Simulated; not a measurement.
C₂H₈OZn

Input file:

```
crystal:
  periodic: [false, false, false]
  atoms:
    - {symbol: Zn, position_ang: [-0.274314, -0.257036, -0.245683]}
    - {symbol: C, position_ang: [0.698595, 1.225848, 1.060514]}
    - {symbol: C, position_ang: [-0.315768, -2.181744, -0.516974]}
    - {symbol: H, position_ang: [-0.153434, 1.577290, -0.023782]}
    - {symbol: O, position_ang: [-1.008185, 1.486634, -0.907086]}
    - {symbol: H, position_ang: [1.712780, 0.837406, 0.922476]}
    - {symbol: H, position_ang: [0.809722, 2.306424, 1.204776]}
    - {symbol: H, position_ang: [0.303333, 0.841316, 2.005824]}
    - {symbol: H, position_ang: [0.382009, -2.470125, -1.306858]}
    - {symbol: H, position_ang: [-1.315799, -2.503280, -0.815379]}
    - {symbol: H, position_ang: [-0.036666, -2.715383, 0.393351]}
    - {symbol: H, position_ang: [-0.802274, 1.852650, -1.771179]}
basis:
  gaussian: {orbitals: def2-TZVPP}
hamiltonian: {xc: pbe0, dispersion: d4}
output: {orbitals: {seedname: orbitals}}
```

Run with:

```sh
dft run in.yaml --threads 8 --pin off --events-out ev --progress --plain --max-ram 19148MiB
```

A transition-state structure; geometry: PBE0-D4/def2-TZVP.

Theory: RKS PBE0-D4/def2-TZVPP.

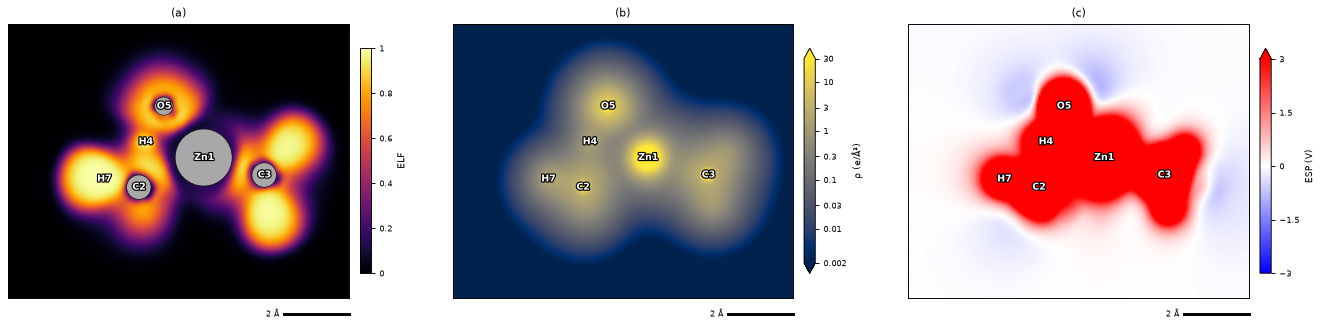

Figure 1. (a) ELF; (b) electron density; (c) electrostatic potential on the plane of atoms Zn1, H4 and O5. Grey discs cover the atomic cores in the ELF map.

Q: What does the map show?

A: Atoms in the plane: Zn, C, H and O. O5···H4 (1.23 Å): the density falls to about 1.1 e/Å³ on the way; the ELF climbs to about 0.90 towards the hydrogen, as it does in any bond to H. C–Zn (1.94 Å): ρ is about 0.76 e/Å³ halfway; the ELF peaks at about 0.90 in the valence shell of C, 0.7 Å from its nucleus, and is about 0.45 at the midpoint. Zn–O (2.00 Å): the density is about 0.53 e/Å³ at the midpoint; the ELF peaks at about 0.85 in the valence shell of O, 0.6 Å from its nucleus, and is about 0.15 at the midpoint. C–Zn (2.20 Å): ρ at the midpoint is about 0.44 e/Å³; the ELF peaks at about 0.85 in the valence shell of C, 0.7 Å from its nucleus, and is about 0.30 at the midpoint. C–H (1.10 Å): ρ at the midpoint is about 1.9 e/Å³; the ELF climbs to about 1 towards the hydrogen; a covalent bond by its length. The ELF also peaks beside O5, away from the bonds: lone-pair regions. In this plane, outside the dense part of the molecule, the potential is most negative (−0.9 V) near O5.

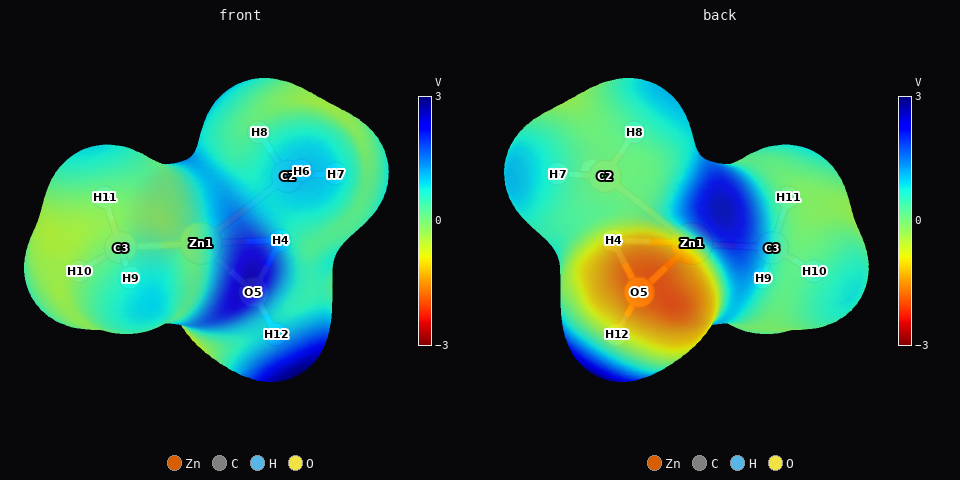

Figure 2. The electrostatic potential painted on the density surface at 0.004 e/bohr³, seen from the front and from behind; the colour scale runs from red (negative) to blue (positive).

Q: Which sites attract a positive test charge, and which a negative one?

A: A positive charge is drawn to the negative regions and a negative charge to the positive ones. The most negative region (about −1.8 V) lies over O5, the most positive (about +2.9 V) over H12. O5 is a likely acceptor of a hydrogen bond.

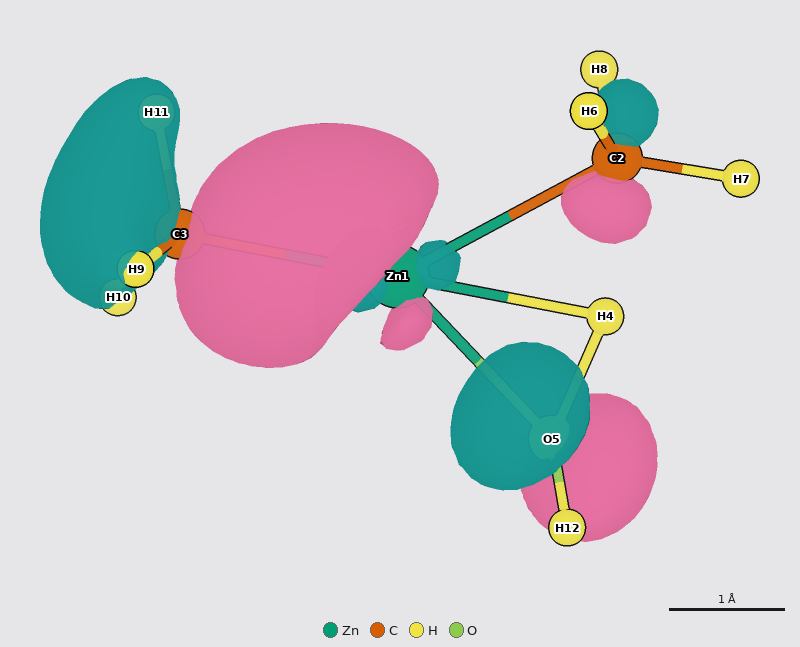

Figure 3. The HOMO−1 at ±0.15 Å⁻³ᐟ² (teal and pink are the two phases), seen across its widest extent.

Q: Describe this orbital and give its energy.

A: It lies mainly on C3 (about 35 %), Zn1 (about 25 %) and O5 (about 20 %). Its energy is −7.91 eV.

The PBE0-D4/def2-TZVPP run behind this (12 atoms in its input) needed 2.1 s (wall time) on 8 threads of Arm Neoverse V1. The host was shared with other jobs. The program was a development build.
